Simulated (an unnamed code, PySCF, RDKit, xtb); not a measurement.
# Solving CH5AlFSi, step by step, part 2 of 3

Task: start from the formula CH5AlFSi (odd number of electrons), draw up candidate structures, narrow them down in stages, and characterise the one that lies lowest at 298.15 K.

xtb, the unnamed code and PySCF; isolated molecules. The steps go on from the part before.

### 6 Relaxing the best candidates

6 candidates are relaxed at PBE0-D3(BJ)/pcseg-1 (chosen among the lowest in one piece). The first, c134b:

The input, input.yaml:

```yaml
crystal:
  periodic: [false, false, false]
  atoms:
    - {symbol: C, position_ang: [0.264587, 0.937016, 0.131038]}
    - {symbol: Al, position_ang: [-1.058327, -0.231038, -0.828413]}
    - {symbol: F, position_ang: [-0.447370, -0.618624, -2.327454]}
    - {symbol: Si, position_ang: [-3.188261, -1.180743, -0.347164]}
    - {symbol: H, position_ang: [-0.060520, 1.374471, 1.078650]}
    - {symbol: H, position_ang: [0.553617, 1.765122, -0.530221]}
    - {symbol: H, position_ang: [1.190933, 0.383239, 0.332969]}
    - {symbol: H, position_ang: [-4.035867, -0.579434, 0.710562]}
    - {symbol: H, position_ang: [-3.269404, -2.622693, -0.003889]}
basis:
  gaussian:
    orbitals: pcseg-1.json
magnetization:
  spin_polarized: true
  initial_magnetization: 1
hamiltonian:
  xc: pbe0
  dispersion: d3bj
relax:
  f_tol: 0.003
```

The basis set pcseg-1 is read from a file made from the Basis Set Exchange's data (not shown).

Run with:

```bash
$ dft run input.yaml --threads 2 --pin off --max-ram 4350MiB --events-out events.jsonl --progress --plain --runs-dir runs
```

The log of the run:

```text
Warning: RAYON_NUM_THREADS=2 ignored (pool sized by the plan → 2); use --threads N
The last accepted step is kept in runs//last_step.txt (removed where the run ends without a failure and the disk answers)
Functional definition: PBE0
  name "PBE0"
  parameter a = 0.25
  parameter kappa = 0.804
  parameter beta = 0.06672455060314922
  exchange = (1 - a)*pbe_x(kappa = kappa, mu = beta*pi^2/3) + a*exact_x
  correlation = pbe_c(beta = beta)
940 factors; integrals over basis functions are off by at most 2.7e-4 eV
mean field evaluation 1: about -18291.6068 eV, gradient 4.1e1 eV
mean field evaluation 2: about -18284.6139 eV, gradient 5.7e1 eV
mean field evaluation 4: about -18298.8725 eV, gradient 3.0e0 eV
mean field evaluation 8: about -18298.9801 eV, gradient 1.1e-1 eV
mean field evaluation 16: about -18298.9802 eV, gradient 7.8e-5 eV
mean field -18298.98021365 eV, -672.4751193573 hartree, gradient 7.9e-5 eV, S^2 0.754494; 0 other end points of the search recorded, 0 dependent functions left out
the calculation of the forces begins
reference -18298.98025700 eV, -672.4751209504 hartree; 24, 23 occupied and 65, 66 virtual orbitals, 940 factors
relax step   1: F+E_penalty+E_count = -18299.12338111 eV  Δ(F+E_penalty+E_count) = +0.000e0 eV  max|allowed force component| = 1.022e0 eV/Å  Δτ_max = 0.0000 Å  (28 SCF iters, accepted)
these checks for a lower state are left out or cut short: starts, cluster_reference, orbital_swaps, neighbouring_geometries, increment
940 factors; integrals over basis functions are off by at most 2.7e-4 eV
mean field -18299.07817328 eV, -672.4787193075 hartree, gradient 2.3e-5 eV, S^2 0.754487; 0 other end points of the search recorded, 0 dependent functions left out
the calculation of the forces begins
reference -18299.07821680 eV, -672.4787209068 hartree; 24, 23 occupied and 65, 66 virtual orbitals, 940 factors
relax step   2: F+E_penalty+E_count = -18299.22229246 eV  Δ(F+E_penalty+E_count) = -9.891e-2 eV  max|allowed force component| = 3.008e-1 eV/Å  Δτ_max = 0.1370 Å  (31 SCF iters, accepted)
these checks for a lower state are left out or cut short: starts, cluster_reference, orbital_swaps, neighbouring_geometries, increment
940 factors; integrals over basis functions are off by at most 2.7e-4 eV
mean field evaluation 32: about -18299.0980 eV, gradient 2.4e-5 eV
mean field -18299.09795374 eV, -672.4794462257 hartree, gradient 2.4e-5 eV, S^2 0.754745; 0 other end points of the search recorded, 0 dependent functions left out
the calculation of the forces begins
reference -18299.09799723 eV, -672.4794478240 hartree; 24, 23 occupied and 65, 66 virtual orbitals, 940 factors
relax step   3: F+E_penalty+E_count = -18299.24258678 eV  Δ(F+E_penalty+E_count) = -2.029e-2 eV  max|allowed force component| = 1.607e-1 eV/Å  Δτ_max = 0.0725 Å  (32 SCF iters, accepted)
[... from here on, the SCF cycles and remarks between the steps are left out ...]
relax step   4: F+E_penalty+E_count = -18299.25883072 eV  Δ(F+E_penalty+E_count) = -1.624e-2 eV  max|allowed force component| = 1.552e-1 eV/Å  Δτ_max = 0.0958 Å  (31 SCF iters, accepted)
relax step   5: F+E_penalty+E_count = -18299.27963816 eV  Δ(F+E_penalty+E_count) = -2.081e-2 eV  max|allowed force component| = 4.031e-1 eV/Å  Δτ_max = 0.1955 Å  (32 SCF iters, accepted)
relax step   6: F+E_penalty+E_count = -18299.30390147 eV  Δ(F+E_penalty+E_count) = -2.426e-2 eV  max|allowed force component| = 1.888e-1 eV/Å  Δτ_max = 0.2000 Å  (31 SCF iters, accepted)
relax step   7: F+E_penalty+E_count = -18299.30961672 eV  Δ(F+E_penalty+E_count) = -5.715e-3 eV  max|allowed force component| = 2.314e-1 eV/Å  Δτ_max = 0.1959 Å  (32 SCF iters, accepted)
relax step   8: F+E_penalty+E_count = -18299.31695443 eV  Δ(F+E_penalty+E_count) = -7.338e-3 eV  max|allowed force component| = 8.970e-2 eV/Å  Δτ_max = 0.1214 Å  (31 SCF iters, accepted)
relax step   9: F+E_penalty+E_count = -18299.31513288 eV  Δ(F+E_penalty+E_count) = +1.822e-3 eV  max|allowed force component| = 2.714e-1 eV/Å  Δτ_max = 0.0676 Å  (31 SCF iters, rejected (line search))
relax step  10: F+E_penalty+E_count = -18299.31874588 eV  Δ(F+E_penalty+E_count) = -1.791e-3 eV  max|allowed force component| = 3.341e-2 eV/Å  Δτ_max = 0.0330 Å  (31 SCF iters, accepted)
relax step  11: F+E_penalty+E_count = -18299.31848217 eV  Δ(F+E_penalty+E_count) = +2.637e-4 eV  max|allowed force component| = 6.515e-2 eV/Å  Δτ_max = 0.0209 Å  (32 SCF iters, rejected (line search))
relax step  12: F+E_penalty+E_count = -18299.31901952 eV  Δ(F+E_penalty+E_count) = -2.736e-4 eV  max|allowed force component| = 1.445e-2 eV/Å  Δτ_max = 0.0104 Å  (26 SCF iters, accepted)
relax step  13: F+E_penalty+E_count = -18299.31914283 eV  Δ(F+E_penalty+E_count) = -1.233e-4 eV  max|allowed force component| = 6.284e-3 eV/Å  Δτ_max = 0.0200 Å  (26 SCF iters, accepted)
these checks for a lower state are left out or cut short: starts, cluster_reference, orbital_swaps, neighbouring_geometries, increment
940 factors; integrals over basis functions are off by at most 3.0e-4 eV
mean field -18299.17295365 eV, -672.4822024218 hartree, gradient 2.1e-5 eV, S^2 0.754892; 0 other end points of the search recorded, 0 dependent functions left out
the calculation of the forces begins
reference -18299.17299689 eV, -672.4822040106 hartree; 24, 23 occupied and 65, 66 virtual orbitals, 940 factors
relax step  14: F+E_penalty+E_count = -18299.31917456 eV  Δ(F+E_penalty+E_count) = -3.173e-5 eV  max|allowed force component| = 1.337e-3 eV/Å  Δτ_max = 0.0052 Å  (25 SCF iters, accepted)
940 factors; integrals over basis functions are off by at most 3.0e-4 eV
mean field -18299.17295365 eV, -672.4822024218 hartree, gradient 2.1e-5 eV, S^2 0.754892; 1 other end points of the search recorded, 0 dependent functions left out
the calculation of the forces begins
reference -18299.17299689 eV, -672.4822040106 hartree; 24, 23 occupied and 65, 66 virtual orbitals, 940 factors
Total energy: -18299.31921780 eV, -672.4875775300 hartree
Atom 0 at     0.189430     0.995970     0.083825 Å, force     0.000578     0.001337    -0.000488 eV/Å
Atom 1 at    -0.867740    -0.371405    -0.805475 Å, force     0.000826     0.000018     0.001140 eV/Å
Atom 2 at    -0.269749    -1.061982    -2.217087 Å, force    -0.000306     0.000088    -0.000611 eV/Å
Atom 3 at    -3.044256    -1.099171    -0.136179 Å, force     0.000243     0.000206    -0.001164 eV/Å
Atom 4 at    -0.304748     1.390370     0.980737 Å, force    -0.000528     0.000199    -0.000024 eV/Å
Atom 5 at     0.385251     1.838121    -0.595018 Å, force    -0.000897    -0.001013     0.000274 eV/Å
Atom 6 at     1.168862     0.597537     0.383777 Å, force     0.001048    -0.000671    -0.000150 eV/Å
Atom 7 at    -3.592968    -0.750237     1.207157 Å, force    -0.001159     0.000196     0.001194 eV/Å
Atom 8 at    -3.714693    -2.311887    -0.685659 Å, force     0.000196    -0.000360    -0.000172 eV/Å
Dipole moment:    -0.032685     0.226116     0.345729 e Å
```

It took 49 s on 2 threads of Arm Neoverse V2, shared host.

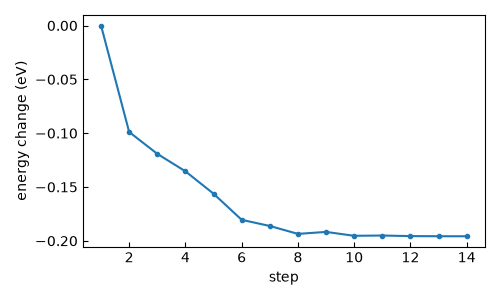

Energy along the run, all evaluated steps.

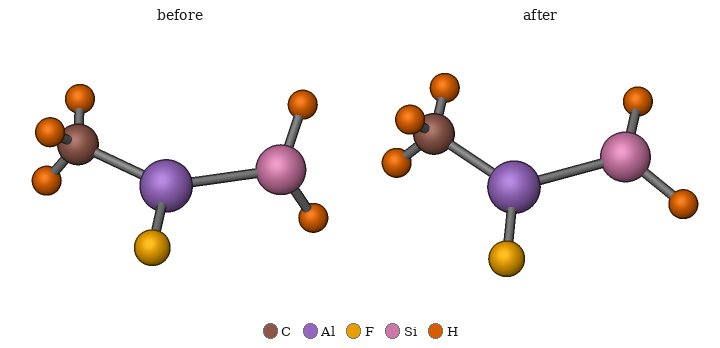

Before and after, at one scale.

After the run. Bond lengths: C1–Al2 1.944 Å, Al2–F3 1.681 Å, Al2–Si4 2.391 Å, C1–H5 1.097 Å, C1–H6 1.099 Å, C1–H7 1.099 Å, Si4–H8 1.492 Å, Si4–H9 1.491 Å. Some angles: C1–Al2–F3 118.7°, C1–Al2–Si4 125.5°, F3–Al2–Si4 115.7°, Al2–C1–H5 112.4°, Al2–C1–H6 110.7°, Al2–C1–H7 110.8°, Al2–Si4–H8 121.0°, Al2–Si4–H9 123.6°, H5–C1–H6 108.0°, H5–C1–H7 108.0°.

### 7 Ranking at PBE0-D3(BJ)/pcseg-1

```
label     spin  r2SCAN-D4/def2-SVP (kcal/mol)  PBE0-D3(BJ)/pcseg-1, relaxed (kcal/mol)  time
c819a  doublet                            4.8                                      0.0  77 s
c134b  doublet                            0.0                                      0.3  49 s
c480a  doublet                            0.7                                      3.1  77 s
c480b  doublet                            1.6                                      3.7  26 s
c081b  doublet                            5.6                                      4.3  70 s
c064c  doublet                            5.4                                      9.9  62 s
```

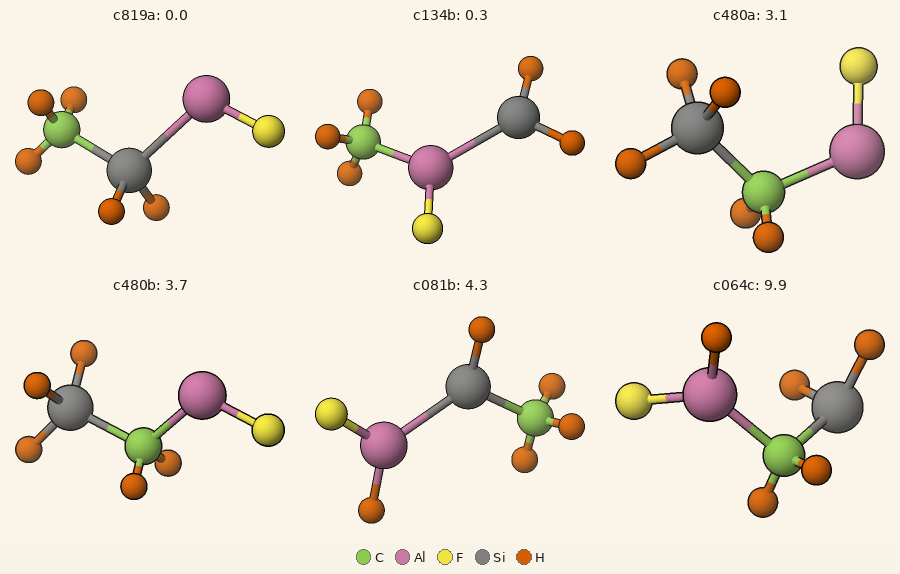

The relaxed structures, with energies at PBE0-D3(BJ)/pcseg-1 in kcal/mol.

### 8 Are they minima? Harmonic frequencies

The lowest few in one piece go on as finalists (c081b, c064c drop out). Harmonic vibrations at PBE0-D3(BJ)/pcseg-1 test each finalist and give the zero-point energy and the thermal terms. The first, c819a:

The input, input.yaml:

```yaml
crystal:
  periodic: [false, false, false]
  atoms:
    - symbol: C
      position_ang: [-0.263269, 0.595546, 0.603295]
    - symbol: Al
      position_ang: [-3.395498, -1.262286, 0.489315]
    - symbol: F
      position_ang: [-4.968232, -1.234422, -0.121896]
    - symbol: Si
      position_ang: [-1.995334, 0.724354, -0.130531]
    - symbol: H
      position_ang: [0.252886, -0.301474, 0.240744]
    - symbol: H
      position_ang: [0.338989, 1.469290, 0.324856]
    - symbol: H
      position_ang: [-0.301186, 0.544817, 1.698067]
    - symbol: H
      position_ang: [-2.671449, 1.967317, 0.362450]
    - symbol: H
      position_ang: [-1.915361, 0.813470, -1.624106]
basis:
  gaussian:
    orbitals: pcseg-1.json
magnetization:
  spin_polarized: true
  initial_magnetization: 1
hamiltonian:
  xc: {name: PBE0}
  dispersion: d3bj
scf:
  lower_state_search: off
phonons: {}
```

The basis set pcseg-1 is read from a file made from the Basis Set Exchange's data (not shown).

Run with:

```bash
$ dft run input.yaml --threads 2 --pin off --max-ram 4350MiB --events-out events.jsonl --progress --plain --runs-dir runs
```

The log of the run, shortened:

```text
Warning: RAYON_NUM_THREADS=2 ignored (pool sized by the plan → 2); use --threads N
[... 2 set-up lines as earlier in the session ...]
[...]
943 factors; integrals over basis functions are off by at most 3.1e-4 eV
[...]
mean field -18299.17224545 eV, -672.4821763959 hartree, gradient 3.0e-6 eV, S^2 0.753976; 0 other end points of the search recorded, 0 dependent functions left out
[...]
Atom 7 at    -2.671449     1.967317     0.362450 Å, force    -0.000234     0.000075     0.000057 eV/Å
Atom 8 at    -1.915361     0.813470    -1.624106 Å, force     0.000004     0.000134    -0.000493 eV/Å
Dipole moment:     0.508773     0.002618     0.191386 e Å
Vibrations: 31.31 95.26 147.94 174.01 324.38 348.27 564.55 645.74 698.73 792.94 862.89 890.05 918.00 1281.76 1451.15 1453.43 2205.29 2215.92 3066.30 3167.86 3171.34 cm⁻¹, zero-point energy 1.519248 eV
Checks for a lower state left out: stability, starts, cluster_reference, orbital_swaps, neighbouring_geometries, increment
```

Run time: 95 s. Hardware: 2 threads of Arm Neoverse V2, shared host.

### 9 c480b is a saddle point: moving off it

The lowest mode of c480b is imaginary, 26i cm⁻¹. The structure is pushed 0.25 Å along it and relaxed again.

The input, input.yaml:

```yaml
crystal:
  periodic: [false, false, false]
  atoms:
    - symbol: C
      position_ang: [-1.778939, -0.028762, 0.669944]
    - symbol: Al
      position_ang: [-1.653736, -1.521475, -0.616203]
    - symbol: F
      position_ang: [-2.529126, -2.937068, -0.162165]
    - symbol: Si
      position_ang: [-1.336097, 1.683893, -0.008434]
    - symbol: H
      position_ang: [-1.099515, -0.278806, 1.523200]
    - symbol: H
      position_ang: [-2.823565, -0.035770, 1.079735]
    - symbol: H
      position_ang: [0.083041, 1.666476, -0.515770]
    - symbol: H
      position_ang: [-1.450730, 2.744012, 1.039654]
    - symbol: H
      position_ang: [-2.245935, 2.035543, -1.155482]
basis:
  gaussian:
    orbitals: pcseg-1.json
magnetization:
  spin_polarized: true
  initial_magnetization: 1
hamiltonian:
  xc: {name: PBE0}
  dispersion: d3bj
relax:
  f_tol: 0.003
```

The basis set pcseg-1 is read from a file made from the Basis Set Exchange's data (not shown).

Run with:

```bash
$ dft run input.yaml --threads 2 --pin off --max-ram 4350MiB --events-out events.jsonl --progress --plain --runs-dir runs
```

The log of the run, shortened:

```text
Warning: RAYON_NUM_THREADS=2 ignored (pool sized by the plan → 2); use --threads N
[...]
[... 2 set-up lines as earlier in the session ...]
[...]
945 factors; integrals over basis functions are off by at most 2.4e-4 eV
[...]
mean field -18298.97344048 eV, -672.4748704478 hartree, gradient 4.9e-5 eV, S^2 0.752261; 0 other end points of the search recorded, 0 dependent functions left out
[...]
Atom 4 at    -0.918271    -0.085037     1.748529 Å, force    -0.000272    -0.000139    -0.000009 eV/Å
Atom 5 at    -2.654227    -0.084493     1.340784 Å, force    -0.000106    -0.000190     0.000153 eV/Å
Atom 6 at    -0.024229     1.587760    -0.620545 Å, force     0.000108     0.000200     0.000260 eV/Å
Atom 7 at    -1.587794     2.740895     0.824025 Å, force    -0.000103    -0.000216    -0.000109 eV/Å
Atom 8 at    -2.377770     1.612763    -1.172109 Å, force    -0.000264     0.000226     0.000363 eV/Å
Dipole moment:     0.288228     0.060990     0.321241 e Å
```

Wall time 96 s (2 threads of Arm Neoverse V2, shared host).

The energy changes by -0.48 kcal/mol.

### 10 Zero-point energy and free-energy terms

At 298.15 K and 1 atm, ideal gas, rigid rotor and harmonic oscillator:

```
label                SMILES     spin  point group  lowest mode (cm⁻¹)  zero-point (kcal/mol)  G − E (kcal/mol)
c819a        C[SiH2][Al][F]  doublet           Cs                  31                   35.0              14.4
c134b  [CH3][Al]([F])[SiH2]  doublet           C1                  51                   33.5              12.3
c480a    [F][Al][CH2][SiH3]  doublet           C1                  17                   33.4              12.3
c480b    [F][Al][CH2][SiH3]  doublet           C1                  13                   33.4              12.0
```

Chiral structures get −RT ln 2 for their mirror image.

### 11 Last filter: a higher level

Each finalist gets a single point at CCSD(T)/def2-SVP + MP2/def2-TZVPP - MP2/def2-SVP.

c819a, CCSD(T)/def2-SVP:

The input, input.yaml:

```yaml
crystal:
  periodic: [false, false, false]
  atoms:
    - {symbol: C, position_ang: [-0.263269, 0.595546, 0.603295]}
    - {symbol: Al, position_ang: [-3.395498, -1.262286, 0.489315]}
    - {symbol: F, position_ang: [-4.968232, -1.234422, -0.121896]}
    - {symbol: Si, position_ang: [-1.995334, 0.724354, -0.130531]}
    - {symbol: H, position_ang: [0.252886, -0.301474, 0.240744]}
    - {symbol: H, position_ang: [0.338989, 1.469290, 0.324856]}
    - {symbol: H, position_ang: [-0.301186, 0.544817, 1.698067]}
    - {symbol: H, position_ang: [-2.671449, 1.967317, 0.362450]}
    - {symbol: H, position_ang: [-1.915361, 0.813470, -1.624106]}
basis:
  gaussian:
    orbitals: def2-SVP
magnetization:
  spin_polarized: true
  initial_magnetization: 1
scf:
  omitted_lower_state_checks: [cluster_reference]
correlation:
  method: ccsd_t
  frozen_orbitals: {Si: 5, C: 1, H: 0, Al: 5, F: 1}
```

Run with:

```bash
$ dft run input.yaml --threads 2 --pin off --max-ram 4350MiB --events-out events.jsonl --progress --plain --runs-dir runs
```

The log of the run, shortened:

```text
Warning: RAYON_NUM_THREADS=2 ignored (pool sized by the plan → 2); use --threads N
Functional definition: HF
  name "HF"
[...]
860 factors; integrals over basis functions are off by at most 1.3e-3 eV
[...]
mean field -18254.42078270 eV, -670.8375904736 hartree, gradient 1.3e-6 eV, S^2 0.762855; 0 other end points of the search recorded, 0 dependent functions left out
12 core orbitals not correlated: weight in the atoms' cores, before any rotation towards them, 1.000 or more for the frozen orbitals, at most 0.000 for the correlated occupied ones
reference -18254.42078270 eV, -670.8375904736 hartree; 12, 11 occupied and 65, 66 virtual orbitals, 860 factors
second order -12.92808488 eV of doubles, -0.00000000 eV of singles
cycle   1  -13.66062174 eV  change   -7.3e-1 eV  update   9.7e-2
[...]
cycle  11  -14.16027468 eV  change    2.2e-6 eV  update   1.6e-5
perturbative correction -0.32577002 eV, -0.0119718274 hartree
Total energy: -18268.90682741 eV, -671.3699427974 hartree
Checks for a lower state left out: cluster_reference
```

It took 11 s on 2 threads of Arm Neoverse V2, shared host.

### 12 c819a at MP2/def2-TZVPP

The input, input.yaml:

```yaml
crystal:
  periodic: [false, false, false]
  atoms:
    - symbol: C
      position_ang: [-0.263269, 0.595546, 0.603295]
    - symbol: Al
      position_ang: [-3.395498, -1.262286, 0.489315]
    - symbol: F
      position_ang: [-4.968232, -1.234422, -0.121896]
    - symbol: Si
      position_ang: [-1.995334, 0.724354, -0.130531]
    - symbol: H
      position_ang: [0.252886, -0.301474, 0.240744]
    - symbol: H
      position_ang: [0.338989, 1.469290, 0.324856]
    - symbol: H
      position_ang: [-0.301186, 0.544817, 1.698067]
    - symbol: H
      position_ang: [-2.671449, 1.967317, 0.362450]
    - symbol: H
      position_ang: [-1.915361, 0.813470, -1.624106]
basis:
  gaussian: {orbitals: def2-TZVPP}
correlation: {method: mp2, frozen_orbitals: {Si: 5, C: 1, H: 0, Al: 5, F: 1}}
magnetization: {spin_polarized: true, initial_magnetization: 1}
```

Run with:

```bash
$ dft run input.yaml --threads 2 --pin off --max-ram 4350MiB --events-out events.jsonl --progress --plain --runs-dir runs
```

The log of the run, shortened:

```text
Warning: RAYON_NUM_THREADS=2 ignored (pool sized by the plan → 2); use --threads N
[... 2 set-up lines as earlier in the session ...]
[...]
1268 factors; integrals over basis functions are off by at most 1.1e-3 eV
[...]
mean field -18264.28742643 eV, -671.2001829426 hartree, gradient 3.0e-6 eV, S^2 0.765959; 0 other end points of the search recorded, 0 dependent functions left out
12 core orbitals not correlated: weight in the atoms' cores, before any rotation towards them, 1.000 or more for the frozen orbitals, at most 0.000 for the correlated occupied ones
reference -18264.28742643 eV, -671.2001829426 hartree; 12, 11 occupied and 192, 193 virtual orbitals, 1268 factors
second order -16.58077952 eV of doubles, -0.00000000 eV of singles
Total energy: -18280.86820595 eV, -671.8095153511 hartree
```

Run time: 5.4 s. Hardware: 2 threads of Arm Neoverse V2, shared host.

### 13 c134b at CCSD(T)/def2-SVP

The input, input.yaml:

```yaml
crystal:
  periodic: [false, false, false]
  atoms:
    - {symbol: C, position_ang: [0.189430, 0.995970, 0.083825]}
    - {symbol: Al, position_ang: [-0.867740, -0.371405, -0.805475]}
    - {symbol: F, position_ang: [-0.269749, -1.061982, -2.217087]}
    - {symbol: Si, position_ang: [-3.044256, -1.099171, -0.136179]}
    - {symbol: H, position_ang: [-0.304748, 1.390370, 0.980737]}
    - {symbol: H, position_ang: [0.385251, 1.838121, -0.595018]}
    - {symbol: H, position_ang: [1.168862, 0.597537, 0.383777]}
    - {symbol: H, position_ang: [-3.592968, -0.750237, 1.207157]}
    - {symbol: H, position_ang: [-3.714693, -2.311887, -0.685659]}
basis:
  gaussian:
    orbitals: def2-SVP
magnetization:
  spin_polarized: true
  initial_magnetization: 1
correlation:
  method: ccsd_t
  frozen_orbitals: {Si: 5, C: 1, H: 0, Al: 5, F: 1}
scf:
  omitted_lower_state_checks: [cluster_reference]
```

Run with:

```bash
$ dft run input.yaml --threads 2 --pin off --max-ram 4350MiB --events-out events.jsonl --progress --plain --runs-dir runs
```

The log of the run, shortened:

```text
Warning: RAYON_NUM_THREADS=2 ignored (pool sized by the plan → 2); use --threads N
[... 2 set-up lines as earlier in the session ...]
[...]
860 factors; integrals over basis functions are off by at most 1.0e-3 eV
[...]
mean field -18254.51956996 eV, -670.8412208382 hartree, gradient 2.2e-6 eV, S^2 0.764742; 0 other end points of the search recorded, 0 dependent functions left out
12 core orbitals not correlated: weight in the atoms' cores, before any rotation towards them, 1.000 or more for the frozen orbitals, at most 0.000 for the correlated occupied ones
reference -18254.51956996 eV, -670.8412208382 hartree; 12, 11 occupied and 65, 66 virtual orbitals, 860 factors
second order -12.93326243 eV of doubles, -0.00000000 eV of singles
cycle   1  -13.69756134 eV  change   -7.6e-1 eV  update   9.3e-2
[...]
cycle  11  -14.17534693 eV  change    4.8e-6 eV  update   2.1e-5
perturbative correction -0.31339218 eV, -0.0115169501 hartree
Total energy: -18269.00830906 eV, -671.3736721794 hartree
Checks for a lower state left out: cluster_reference
```

Wall time 11 s (2 threads of Arm Neoverse V2, shared host).

(Part 2 of 3 ends here.)
